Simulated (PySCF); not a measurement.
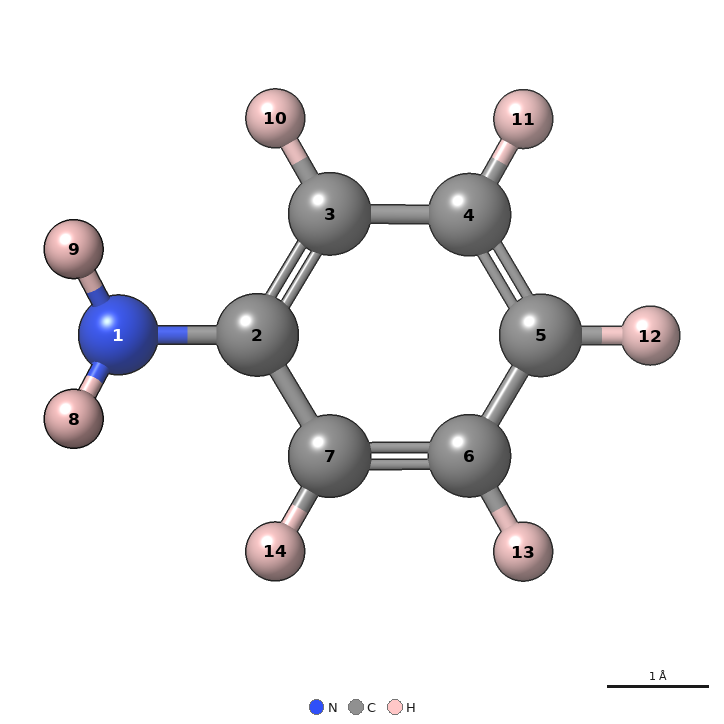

Orthographic view. Distant atoms are faded towards the background colour. The computed structure is the end point of a PBE0-D3(BJ)/def2-SVP optimisation. No frequency run is at hand to confirm it as a minimum.

Write a MOL file (V2000) with the atoms in numerical order, bonds sorted by atom number with the orders drawn, and coordinates in the frame of the picture: x right, y up, z towards the viewer, origin at the mean position.

```
C6H7N
                    3D

 14 14  0  0  0  0  0  0  0  0999 V2000
   -2.3100    0.0000    0.0300 N   0  0  0  0  0  0  0  0  0  0  0  0
   -0.9300    0.0000    0.0100 C   0  0  0  0  0  0  0  0  0  0  0  0
   -0.2100    1.2100   -0.0600 C   0  0  0  0  0  0  0  0  0  0  0  0
    1.1800    1.2000   -0.1200 C   0  0  0  0  0  0  0  0  0  0  0  0
    1.8900   -0.0000   -0.1200 C   0  0  0  0  0  0  0  0  0  0  0  0
    1.1800   -1.2000   -0.0600 C   0  0  0  0  0  0  0  0  0  0  0  0
   -0.2100   -1.2100    0.0100 C   0  0  0  0  0  0  0  0  0  0  0  0
   -2.7600   -0.8300    0.3800 H   0  0  0  0  0  0  0  0  0  0  0  0
   -2.7600    0.8500    0.3400 H   0  0  0  0  0  0  0  0  0  0  0  0
   -0.7500    2.1500   -0.0600 H   0  0  0  0  0  0  0  0  0  0  0  0
    1.7200    2.1500   -0.1800 H   0  0  0  0  0  0  0  0  0  0  0  0
    2.9800   -0.0100   -0.1800 H   0  0  0  0  0  0  0  0  0  0  0  0
    1.7200   -2.1600   -0.0500 H   0  0  0  0  0  0  0  0  0  0  0  0
   -0.7500   -2.1500    0.0600 H   0  0  0  0  0  0  0  0  0  0  0  0
  1  2  1  0
  1  8  1  0
  1  9  1  0
  2  3  2  0
  2  7  1  0
  3  4  1  0
  3 10  1  0
  4  5  2  0
  4 11  1  0
  5  6  1  0
  5 12  1  0
  6  7  2  0
  6 13  1  0
  7 14  1  0
M  END
```

Timing: the PBE0-D3(BJ)/def2-SVP geometry optimisation behind this (14 atoms in its input) took 31 s (wall time) on one thread (processor not recorded).
